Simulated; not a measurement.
# CO on graphene monolayer: molecular dynamics

Purpose: to see how the atoms of the slab or sheet move when hot. The start is relaxed first. Runs: 140 steps of 1 fs at constant energy, with velocities drawn for 1800 K; 170 steps of 1.5 fs at constant energy, with velocities drawn for 1800 K. The slab cell is 3×3, 1 layer thick, and the adsorbate is set down on it by hand.

All numbers below are computed with an electronic-structure code (DFT PBE, plane waves, PAW, scalar-relativistic, no spin polarisation).

## 1. The system as given

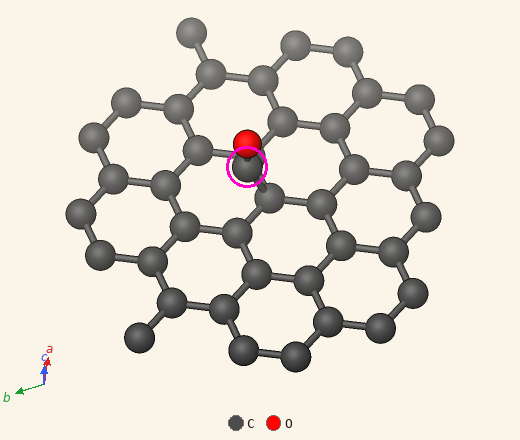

Start, viewed from above, slightly tilted; carbon dark grey, oxygen red. Each atom of the cell is drawn once, at one copy chosen for all pictures, so bonds across the cell's faces may be missing, with copies of the slab's atoms added to fill out the patch. Ringed: C19.

The coordinates stand in the first input below.

## 2. Relaxing the start

The input, input.yaml:

```yaml
accuracy: low
crystal:
  lattice:
    - [7.398, 0.0, 0.0]
    - [-3.699, 6.406856, 0.0]
    - [0.0, 0.0, 12.0]
  atoms:
    - { symbol: C, position: [0.0, 0.0, 0.0833333] }
    - { symbol: C, position: [0.2222222, 0.1111111, 0.0833333] }
    - { symbol: C, position: [0.0, 0.3333333, 0.0833333] }
    - { symbol: C, position: [0.2222222, 0.4444444, 0.0833333] }
    - { symbol: C, position: [0.0, 0.6666667, 0.0833333] }
    - { symbol: C, position: [0.2222222, 0.7777778, 0.0833333] }
    - { symbol: C, position: [0.3333333, 0.0, 0.0833333] }
    - { symbol: C, position: [0.5555556, 0.1111111, 0.0833333] }
    - { symbol: C, position: [0.3333333, 0.3333333, 0.0833333] }
    - { symbol: C, position: [0.5555556, 0.4444444, 0.0833333] }
    - { symbol: C, position: [0.3333333, 0.6666667, 0.0833333] }
    - { symbol: C, position: [0.5555556, 0.7777778, 0.0833333] }
    - { symbol: C, position: [0.6666667, 0.0, 0.0833333] }
    - { symbol: C, position: [0.8888889, 0.1111111, 0.0833333] }
    - { symbol: C, position: [0.6666667, 0.3333333, 0.0833333] }
    - { symbol: C, position: [0.8888889, 0.4444444, 0.0833333] }
    - { symbol: C, position: [0.6666667, 0.6666667, 0.0833333] }
    - { symbol: C, position: [0.8888889, 0.7777778, 0.0833333] }
    - { symbol: C, position: [0.7151686, 0.7623768, 0.2025] }
    - { symbol: O, position: [0.7151686, 0.7623768, 0.2991667] }
basis:
  ecutwfc: 420.0
kpoints:
  mp_grid: { grid: [2, 2, 1] }
hamiltonian:
  xc: pbe
scf:
  occupations: { method: fermi_dirac, width: 0.02 }
  lower_state_search: "off"
relax:
  f_tol: 0.08
  max_steps: 25
  adjacent_minimum: "off"
```

Run with:

```sh
> dft run input.yaml --threads 1 --pin off --max-ram 3072MiB --backend cpu --events-out ev --progress --plain --runs-dir out
```

What it wrote (excerpt; [...] marks lines left out):

```text
Warning: RAYON_NUM_THREADS=1 ignored (pool sized by the plan → 1); use --threads N
[...]
Pseudopotentials: kind: paw
Pseudopotential: C, paw, valence charge 4, recommended cutoff 420 eV (normal), C.paw
Pseudopotential: O, paw, valence charge 6, recommended cutoff 420 eV (normal), O.paw
Functional definition: PBE
[...]
Crystal: 20 atoms, lattice volume = 568.775 Å³
Basis set: ecut = 420 eV, 11177 PW (Γ), exchange–correlation on 100×100×162 points (8 copies of the dense FFT grid, shifted against one another)
Bands: 61, of which v1, the nominal top of the filled ones, is band 41 counted from 1 (40 counted from 0)
Symmetry: 1 space group operations
Space group: P1 (ITA 1), of the structure as read, at distance tolerance 8.3e-5 Å
k-points: 4
[...]
SCF iter   1: F=—  HF=-5328.950861 eV  |F-HF|=—  |Δ(HF+E_count)|=         —  Δρ=6.20e-3  dr2=4.76e-1  ethr=1.77e-3  ⟨swp⟩=13.2  Hψ=1759  notcnv=0  defer=22
[...]
relax step   1: F+E_penalty+E_count = -5328.88734002 eV  Δ(F+E_penalty+E_count) = +0.000e0 eV  max|allowed force component| = 2.786e0 eV/Å  Δτ_max = 0.0000 Å  (7 SCF iters, dr2 threshold 1.00e-4 eV, accepted)
[...]
relax step   4: F+E_penalty+E_count = -5330.87110112 eV  Δ(F+E_penalty+E_count) = -7.367e-1 eV  max|allowed force component| = 6.026e0 eV/Å  Δτ_max = 0.1959 Å  (6 SCF iters, dr2 threshold 1.00e-4 eV, accepted)
[...]
relax step   5: F+E_penalty+E_count = -5331.61886038 eV  Δ(F+E_penalty+E_count) = -7.478e-1 eV  max|allowed force component| = 5.961e0 eV/Å  Δτ_max = 0.1949 Å  (7 SCF iters, dr2 threshold 1.00e-4 eV, accepted)
```

## 3. More of the same log: start relaxed

The log, continued:

```text
preconditioner: auto → Resta (q_TF=auto, 1.976 Å⁻¹)  ε∞=2.0  [insulator: Δε(μ)=0.176 eV  Ē_g=13.706 eV  σ=0.020 eV  W_gap=0.98  n_scr=72 (ndim 8)  ℏωp=13.9 eV  f_vac=0.634  D(μ)=0.77/eV (n_scr^D=0)  ε∞_Penn≈2.0  vacuum switching on, ρ_ref=1.4e-2 e/Å³]
relax step   6: F+E_penalty+E_count = -5332.40053119 eV  Δ(F+E_penalty+E_count) = -7.817e-1 eV  max|allowed force component| = 3.680e0 eV/Å  Δτ_max = 0.2000 Å  (6 SCF iters, dr2 threshold 1.00e-4 eV, accepted)
preconditioner: auto → LDOS  [insulator: Δε(μ)=0.164 eV  Ē_g=13.691 eV  σ=0.020 eV  W_gap=0.97  n_scr=72 (ndim 8)  ℏωp=13.9 eV  f_vac=0.632  D(μ)=0.96/eV (n_scr^D=2)  ε∞_Penn≈2.0  β→1.0]
relax step   7: F+E_penalty+E_count = -5332.83284995 eV  Δ(F+E_penalty+E_count) = -4.323e-1 eV  max|allowed force component| = 1.099e0 eV/Å  Δτ_max = 0.1946 Å  (6 SCF iters, dr2 threshold 1.00e-4 eV, accepted)
preconditioner: auto → Resta (q_TF=auto, 1.976 Å⁻¹)  ε∞=2.0  [insulator: Δε(μ)=0.188 eV  Ē_g=13.649 eV  σ=0.020 eV  W_gap=0.98  n_scr=72 (ndim 8)  ℏωp=13.9 eV  f_vac=0.628  D(μ)=0.80/eV (n_scr^D=0)  ε∞_Penn≈2.0  vacuum switching on, ρ_ref=1.4e-2 e/Å³]
relax step   8: F+E_penalty+E_count = -5332.98515649 eV  Δ(F+E_penalty+E_count) = -1.523e-1 eV  max|allowed force component| = 7.359e-1 eV/Å  Δτ_max = 0.2000 Å  (7 SCF iters, dr2 threshold 1.00e-4 eV, accepted)
preconditioner: auto → LDOS  [insulator: Δε(μ)=0.174 eV  Ē_g=13.611 eV  σ=0.020 eV  W_gap=0.97  n_scr=72 (ndim 8)  ℏωp=13.9 eV  f_vac=0.625  D(μ)=1.10/eV (n_scr^D=2)  ε∞_Penn≈2.0  β→1.0]
relax step   9: F+E_penalty+E_count = -5333.06170655 eV  Δ(F+E_penalty+E_count) = -7.655e-2 eV  max|allowed force component| = 8.543e-1 eV/Å  Δτ_max = 0.1902 Å  (7 SCF iters, dr2 threshold 4.83e-5 eV, accepted)
preconditioner: auto → Resta (q_TF=auto, 1.976 Å⁻¹)  ε∞=2.0  [insulator: Δε(μ)=0.209 eV  Ē_g=13.599 eV  σ=0.020 eV  W_gap=0.99  n_scr=72 (ndim 8)  ℏωp=13.9 eV  f_vac=0.624  D(μ)=0.47/eV (n_scr^D=0)  ε∞_Penn≈2.0  vacuum switching on, ρ_ref=1.3e-2 e/Å³]
relax step  10: F+E_penalty+E_count = -5333.10341487 eV  Δ(F+E_penalty+E_count) = -4.171e-2 eV  max|allowed force component| = 3.517e-1 eV/Å  Δτ_max = 0.2000 Å  (6 SCF iters, dr2 threshold 1.00e-4 eV, accepted)
preconditioner: auto → Resta (q_TF=auto, 1.976 Å⁻¹)  ε∞=2.0  [insulator: Δε(μ)=0.222 eV  Ē_g=13.593 eV  σ=0.020 eV  W_gap=0.99  n_scr=72 (ndim 8)  ℏωp=13.9 eV  f_vac=0.622  D(μ)=0.35/eV (n_scr^D=0)  ε∞_Penn≈2.0  vacuum switching on, ρ_ref=1.3e-2 e/Å³]
relax step  11: F+E_penalty+E_count = -5333.11458834 eV  Δ(F+E_penalty+E_count) = -1.117e-2 eV  max|allowed force component| = 2.715e-1 eV/Å  Δτ_max = 0.1099 Å  (6 SCF iters, dr2 threshold 2.10e-5 eV, accepted)
preconditioner: auto → Resta (q_TF=auto, 1.976 Å⁻¹)  ε∞=2.1  [insulator: Δε(μ)=0.229 eV  Ē_g=13.578 eV  σ=0.020 eV  W_gap=0.99  n_scr=72 (ndim 8)  ℏωp=13.9 eV  f_vac=0.621  D(μ)=0.27/eV (n_scr^D=0)  ε∞_Penn≈2.1  vacuum switching on, ρ_ref=1.3e-2 e/Å³]
relax step  12: F+E_penalty+E_count = -5333.12039505 eV  Δ(F+E_penalty+E_count) = -5.807e-3 eV  max|allowed force component| = 3.260e-1 eV/Å  Δτ_max = 0.1507 Å  (6 SCF iters, dr2 threshold 1.25e-5 eV, accepted)
preconditioner: auto → LDOS  [insulator: Δε(μ)=0.166 eV  Ē_g=13.566 eV  σ=0.020 eV  W_gap=0.97  n_scr=72 (ndim 8)  ℏωp=13.9 eV  f_vac=0.620  D(μ)=1.35/eV (n_scr^D=2)  ε∞_Penn≈2.1  β→1.0]
relax step  13: F+E_penalty+E_count = -5333.12800669 eV  Δ(F+E_penalty+E_count) = -7.612e-3 eV  max|allowed force component| = 1.861e-1 eV/Å  Δτ_max = 0.2000 Å  (6 SCF iters, dr2 threshold 6.33e-5 eV, accepted)
preconditioner: auto → Resta (q_TF=auto, 1.976 Å⁻¹)  ε∞=2.1  [insulator: Δε(μ)=0.201 eV  Ē_g=13.569 eV  σ=0.020 eV  W_gap=0.99  n_scr=72 (ndim 8)  ℏωp=13.9 eV  f_vac=0.619  D(μ)=0.61/eV (n_scr^D=0)  ε∞_Penn≈2.1  vacuum switching on, ρ_ref=1.3e-2 e/Å³]
relax step  14: F+E_penalty+E_count = -5333.12946095 eV  Δ(F+E_penalty+E_count) = -1.454e-3 eV  max|allowed force component| = 7.019e-2 eV/Å  Δτ_max = 0.0167 Å  (5 SCF iters, dr2 threshold 1.13e-5 eV, accepted)
preconditioner: auto → Resta (q_TF=auto, 1.976 Å⁻¹)  ε∞=2.1  [insulator: Δε(μ)=0.200 eV  Ē_g=13.567 eV  σ=0.020 eV  W_gap=0.99  n_scr=72 (ndim 8)  ℏωp=13.9 eV  f_vac=0.619  D(μ)=0.66/eV (n_scr^D=0)  ε∞_Penn≈2.1  vacuum switching on, ρ_ref=1.3e-2 e/Å³]
relax step  15: F+E_penalty+E_count = -5333.12946139 eV  Δ(F+E_penalty+E_count) = -4.388e-7 eV  max|allowed force component| = 6.992e-2 eV/Å  Δτ_max = 0.0000 Å  (3 SCF iters, accepted)
Free energy (F): -5333.129461 eV
Harris-Foulkes:  -5333.129461 eV  (|F-HF|=2.08e-8)
Internal energy: -5333.127874 eV  (E = F + TS)
E sigma→0 (E₀):  -5333.128668 eV
Entropy (-TS):   -0.001587 eV (-0.079 meV/atom)
Fermi energy:    -0.727187 eV
--- Per-component energies (eV) ---
[...]
  E_band       = -827.656942
  E_kinetic    = 1888.608022
  E_local      = -16119.387502  (includes V_loc(G=0)·N_el)
  E_nonlocal   = 569.142433
  E_hartree    = 7106.946630
  E_xc         = -980.523309
  E_vxc        = -1215.863650  (∫ρ·V_xc dr)
  E_paw        = -2044.851692  (= ΣΔE_a)
  E_vpaw       = -164.051860  (= ΣTr[D̂ρ^β])
  E_aug_tail   = 0.002577  (compensation charges beyond the density's cutoff)
  E_ewald      = 4246.934967
  E_smearing   = -0.001587  (= −TS)
  E_closure    = 0.000000  (closes the sum)
  Σ components = -5333.129461   (vs F -5333.129461, Δ=0.00e0)
--- Forces (eV/Å), atoms counted from 1 ---
  atom   1  C      0.03043755     0.02986979    -0.00538505
  atom   2  C     -0.02909570    -0.02061472    -0.00043757
  atom   3  C     -0.00167692    -0.04007259     0.00590391
  atom   4  C      0.04530398    -0.01560419     0.00357414
  atom   5  C     -0.03655341     0.02225671    -0.00094323
  atom   6  C     -0.00189823     0.02735937    -0.00040605
  atom   7  C     -0.00160898    -0.02651121     0.00387941
  atom   8  C      0.03064599    -0.01754745    -0.00028168
  atom   9  C     -0.05077630     0.01705641     0.00199920
  atom  10  C     -0.00184089     0.03379839     0.00264318
  atom  11  C      0.03863055     0.01937776    -0.00101851
  atom  12  C     -0.06850215    -0.01852900    -0.00348453
  atom  13  C     -0.02868832     0.03250559    -0.00534576
  atom  14  C     -0.00163398     0.02989137    -0.00438683
  atom  15  C      0.05260701     0.01397602     0.00205044
  atom  16  C     -0.04365776    -0.01845979     0.00350391
  atom  17  C     -0.00163103    -0.05213597    -0.00632408
  atom  18  C      0.06992199    -0.01564726    -0.00344105
  atom  19  C     -0.00002265     0.00172962     0.00688784
  atom  20  O      0.00003368    -0.00262835     0.00102126
  max |Σ_I F_I| component: 7.05e-5 eV/Å
--- Relaxed structure (15 steps of the walk, 15 accepted, 0 SCFs on fresh bases) ---
  F+E_penalty+E_count = -5333.12946139 eV   max|allowed force component| = 6.992e-2 eV/Å
  atoms:
    - { symbol: C, position: [0.0020577526461748, 0.0023863692910711647, 0.06752406720600287] }
    - { symbol: C, position: [0.22175779517928684, 0.11221758891055984, 0.06743235053982928] }
    - { symbol: C, position: [0.00015004234841647923, 0.3338603294149976, 0.06735282138633963] }
    - { symbol: C, position: [0.2236916220201586, 0.44563876262021795, 0.06737273771138388] }
    - { symbol: C, position: [0.00021051182730463802, 0.6691374233900044, 0.06746053384263698] }
    - { symbol: C, position: [0.22365038117284652, 0.7808597080279054, 0.06745712359909271] }
    - { symbol: C, position: [0.3334789268547415, 0.000518055226752902, 0.06742198542680497] }
    - { symbol: C, position: [0.5570508745641508, 0.11229300357170355, 0.06742985007590752] }
    - { symbol: C, position: [0.33359167592855016, 0.33579609293091234, 0.06739162443518348] }
    - { symbol: C, position: [0.556984047676835, 0.44752716188852476, 0.06742027780350551] }
    - { symbol: C, position: [0.3354425778691858, 0.6690624512783732, 0.06746102540276344] }
    - { symbol: C, position: [0.555212642758503, 0.7789343573707342, 0.06754034941435136] }
    - { symbol: C, position: [0.6669191343266497, 0.0024619911904243414, 0.06752210260399985] }
    - { symbol: C, position: [0.8903150456944963, 0.11419090362929181, 0.06748540456173091] }
    - { symbol: C, position: [0.6687200439402997, 0.3357207758137933, 0.06739007149136858] }
    - { symbol: C, position: [0.8884620761730792, 0.44556250048415574, 0.06737215773161465] }
    - { symbol: C, position: [0.666846538166054, 0.6672535499979038, 0.06752877143728989] }
    - { symbol: C, position: [0.8903123232725411, 0.7790091524090952, 0.06753970819060265] }
    - { symbol: C, position: [0.7426649456172076, 0.8176159850943236, 0.36581921839620224] }
    - { symbol: O, position: [0.6728183419635181, 0.6747073374592553, 0.4217439187433894] }
```

It took 1.7 min on 1 thread of Arm Neoverse V1, shared host; peak memory 0.64 GiB.

Step by step:

```csv
step,energy from step 1 (eV/cell),largest force component (eV/Å)
1,0.0000,2.7861
2,-0.5766,3.3621
3,-1.2471,5.4841
4,-1.9838,6.0259
5,-2.7315,5.9606
6,-3.5132,3.6798
7,-3.9455,1.0990
8,-4.0978,0.7359
9,-4.1744,0.8543
10,-4.2161,0.3517
11,-4.2272,0.2715
12,-4.2331,0.3260
13,-4.2407,0.1861
14,-4.2421,0.0702
15,-4.2421,0.0699
```

Step 1 is the start. Step 15 solves the same geometry again.

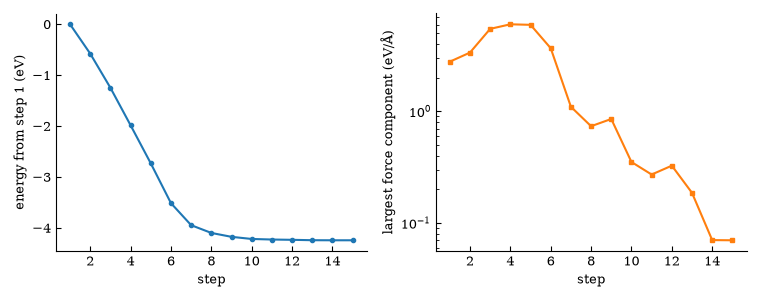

Energy and largest force along the relaxation.

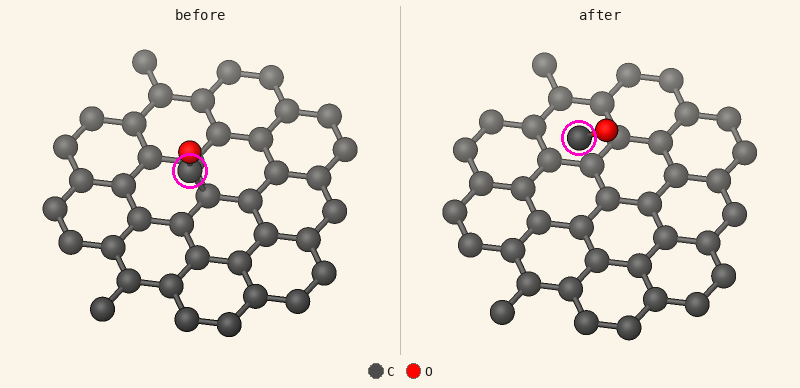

Before and after, at one scale. Each atom of the cell is drawn once, at one copy chosen for all pictures, so bonds across the cell's faces may be missing, with copies of the slab's atoms added to fill out the patch.

Largest move: C19, 1.99 Å.

## 4. Run 1

140 steps of 1 fs at constant energy, with velocities drawn for 1800 K, from the relaxed start.

The input, input.yaml:

```yaml
accuracy: low
crystal:
  lattice:
    - [7.398, 0.0, 0.0]
    - [-3.699, 6.406856, 0.0]
    - [0.0, 0.0, 12.0]
  atoms:
    - { symbol: C, position: [0.00205775, 0.00238637, 0.06752407] }
    - { symbol: C, position: [0.2217578, 0.11221759, 0.06743235] }
    - { symbol: C, position: [0.00015004, 0.33386033, 0.06735282] }
    - { symbol: C, position: [0.22369162, 0.44563876, 0.06737274] }
    - { symbol: C, position: [0.00021051, 0.66913742, 0.06746053] }
    - { symbol: C, position: [0.22365038, 0.78085971, 0.06745712] }
    - { symbol: C, position: [0.33347893, 0.00051806, 0.06742199] }
    - { symbol: C, position: [0.55705087, 0.112293, 0.06742985] }
    - { symbol: C, position: [0.33359168, 0.33579609, 0.06739162] }
    - { symbol: C, position: [0.55698405, 0.44752716, 0.06742028] }
    - { symbol: C, position: [0.33544258, 0.66906245, 0.06746103] }
    - { symbol: C, position: [0.55521264, 0.77893436, 0.06754035] }
    - { symbol: C, position: [0.66691913, 0.00246199, 0.0675221] }
    - { symbol: C, position: [0.89031505, 0.1141909, 0.0674854] }
    - { symbol: C, position: [0.66872004, 0.33572078, 0.06739007] }
    - { symbol: C, position: [0.88846208, 0.4455625, 0.06737216] }
    - { symbol: C, position: [0.66684654, 0.66725355, 0.06752877] }
    - { symbol: C, position: [0.89031232, 0.77900915, 0.06753971] }
    - { symbol: C, position: [0.74266495, 0.81761599, 0.36581922] }
    - { symbol: O, position: [0.67281834, 0.67470734, 0.42174392] }
basis:
  ecutwfc: 420.0
kpoints:
  mp_grid: { grid: [2, 2, 1] }
hamiltonian:
  xc: pbe
scf:
  occupations: { method: fermi_dirac, width: 0.02 }
  lower_state_search: "off"
md:
  timestep: 1
  n_steps: 140
  ensemble: nve
  temperature: 1800.0
  initial_velocities: maxwell_boltzmann
  seed: 981511
```

Run with:

```sh
> dft run input.yaml --threads 1 --pin off --max-ram 3072MiB --backend cpu --events-out ev --progress --plain --runs-dir out
```

What it wrote (excerpt; [...] marks lines left out):

```text
Warning: md: disabling space-group detection — thermal motion breaks the input geometry's symmetry, so no spatial operation reduces the k-mesh or symmetrises the density; time reversal is kept, so that k and −k are solved as one point where they differ and the mesh holds both, and exact [...]
Warning: RAYON_NUM_THREADS=1 ignored (pool sized by the plan → 1); use --threads N
[...]
[... 4 set-up lines as earlier in the session ...]
[...]
md step    15: t =    15.00 fs  T =  1187.2 K  F+E_penalty+E_count = -5331.58872547 eV  E_kin = 2.915786 eV  conserved = -5328.67293905 eV  (9 SCF iters)
[...]
md step    20: t =    20.00 fs  T =   888.9 K  F+E_penalty+E_count = -5330.84353728 eV  E_kin = 2.183115 eV  conserved = -5328.66042190 eV  (8 SCF iters)
md step    21: t =    21.00 fs  T =   954.2 K  F+E_penalty+E_count = -5331.00804819 eV  E_kin = 2.343486 eV  conserved = -5328.66456222 eV  (4 SCF iters)
md step    22: t =    22.00 fs  T =  1041.5 K  F+E_penalty+E_count = -5331.22730590 eV  E_kin = 2.557944 eV  conserved = -5328.66936240 eV  (5 SCF iters)
```

## 5. More of the same log: dynamics from the start

Output, continued (excerpt; [...] marks lines left out):

```text
md step    23: t =    23.00 fs  T =  1121.2 K  F+E_penalty+E_count = -5331.42619065 eV  E_kin = 2.753662 eV  conserved = -5328.67252912 eV  (7 SCF iters)
[...]
md step    35: t =    35.00 fs  T =  1344.0 K  F+E_penalty+E_count = -5331.97584871 eV  E_kin = 3.300876 eV  conserved = -5328.67497248 eV  (11 SCF iters)
[...]
  atom   5  C      2.22824857    -0.13445764     0.71629285
  atom   6  C     -0.44424343     1.39105883    -0.38751584
  atom   7  C      2.29112878    -1.99913230    -1.25047933
  atom   8  C     -3.56891063     0.54385868     1.26582540
[...]
--- Band table (eV) ---
[...]
--- MD trajectory: 140 steps, t = 0.0 → 140.0 fs ---
  final state: T = 969.9 K   F+E_penalty+E_count = -5331.05510739 eV   E_kin = 2.382007 eV
  conserved energy: peak-to-peak 5.129e-2 eV (2.564e-3 eV/atom) over 140.0 fs
```

It took 18 min on 1 thread of Arm Neoverse V1, shared host; peak memory 0.72 GiB.

[end of part 1 of 3]
